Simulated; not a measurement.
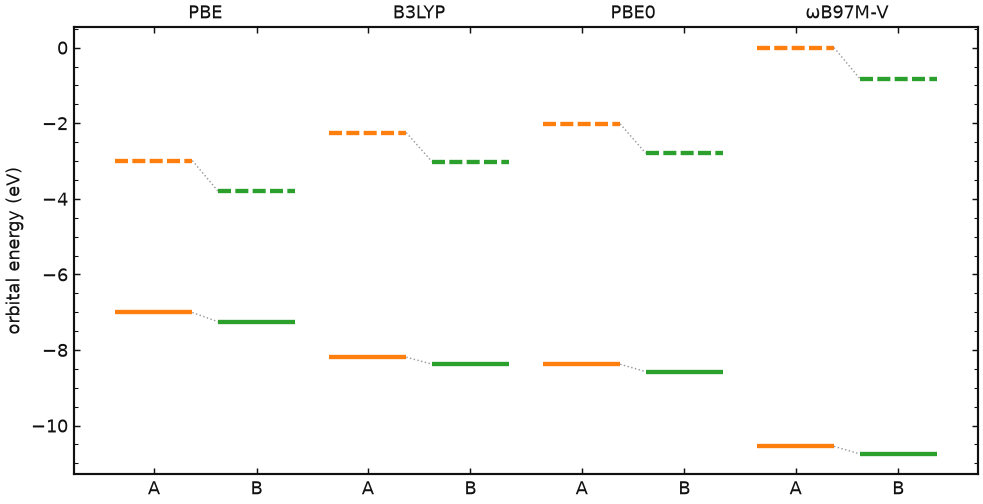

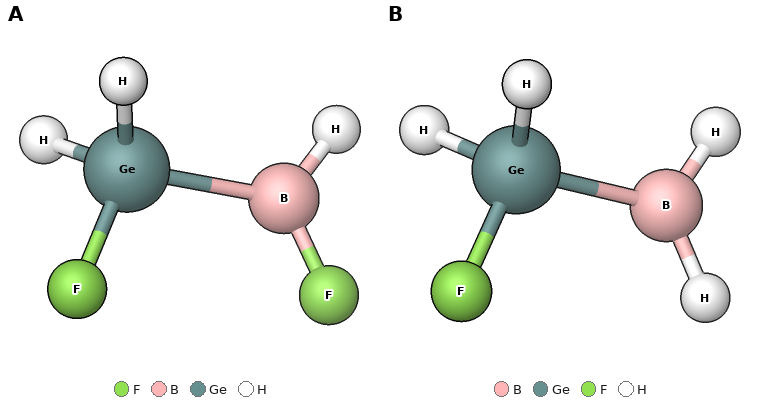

One change: A, BGeH₃F₂ (SMILES F[BH][GeH2][F]), becomes B, BGeH₄F (SMILES [BH2][GeH2][F]). F on B is replaced by H. HOMO (solid) and LUMO (dashed) computed in def2-TZVPP at PBE0-D4/def2-TZVP geometries, both minima by their frequencies, gas phase. Empty levels above zero depend strongly on the basis.

Q: What does the change do to HOMO and LUMO?

A: PBE: the HOMO falls by 0.25 eV, the LUMO falls by 0.81 eV, and the separation goes from 4.02 to 3.45 eV. B3LYP: the HOMO falls by 0.18 eV, the LUMO falls by 0.77 eV, and the separation goes from 5.94 to 5.36 eV. PBE0: the HOMO falls by 0.20 eV, the LUMO falls by 0.78 eV, and the separation goes from 6.36 to 5.78 eV. ωB97M-V: the HOMO falls by 0.20 eV, the LUMO falls by 0.82 eV, and the separation goes from 10.55 to 9.93 eV.

Q: Do the functionals agree on the effect?

A: They agree on the direction for both levels; the HOMO shift lies between −0.25 and −0.18 eV and the LUMO shift between −0.82 and −0.77 eV, while the separations themselves differ by up to 6.5 eV between functionals.

Caveats: one conformer of each flexible molecule.
